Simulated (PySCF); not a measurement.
Input

```
{"job": {"kind": "epr", "basis": "pcH-1"}, "charge": 0, "multiplicity": 2}
C      3.355627     0.244584    -0.639520
C      2.264668     0.218871    -0.154621
C      0.909909     0.246173     0.389043
C      0.269959    -1.147083     0.390082
O     -1.053501    -1.029967     0.911955
C     -1.834186    -0.190479     0.183226
F     -2.092762    -0.752584    -1.046376
O     -1.327946     1.082536     0.004728
C     -0.009442     1.155989    -0.443126
F      0.061403     0.798260    -1.762100
H      0.939151     0.639051     1.411695
H      0.793241    -1.834427     1.054331
H      0.244182    -1.555861    -0.626857
H     -2.800286    -0.081352     0.693299
H      0.275570     2.214276    -0.387672
```

Launched as:

```sh
OMP_NUM_THREADS=1 python probes_run.py task.json out
```

Geometry: GFN2-xTB.

All numbers below come from UKS B3LYP, pcH-1 on C F H O, non-relativistic, mean-field spin-orbit, GIAO in PySCF 2.14.0, density-fitted response routines.

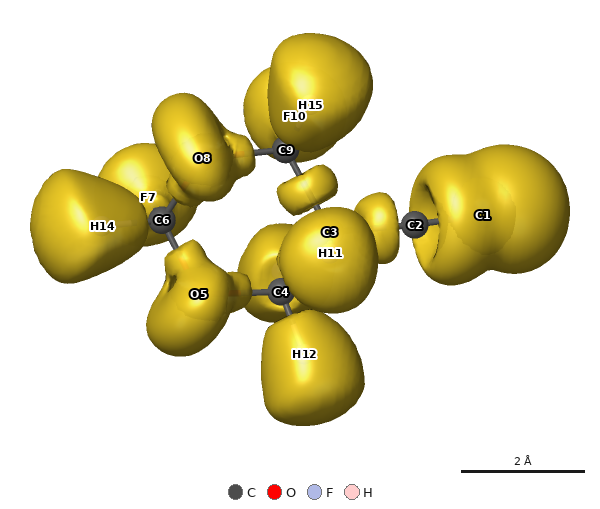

C₆H₅F₂O₂ (doublet). Isosurface of the electron localisation function at 0.75 (yellow), seen at a tilt. Core shells and regions of very low density are left out.

Question: What do the ELF domains correspond to?

Answer: The ELF exceeds this value in three regions between bonded C–C atoms (shared pairs), five regions around hydrogen nuclei, one region on C in which the atom's valence shell and bonds are merged, two regions on F in which the atom's valence shell and bonds are merged and two regions on O in which the atom's valence shell and bonds are merged.

Values along some short contacts:
C–C (1.19 Å): the ELF peaks at about 0.80 between the atoms; a short, multiple covalent bond. C–O (1.36 Å): the ELF peaks at about 0.90 between the atoms (a polar covalent bond).

The PySCF run behind this (15 atoms in its input) took 2 min (wall time) on one thread of Arm Neoverse V2, with a peak memory of 0.98 GiB. The host was shared, so the time is rough.
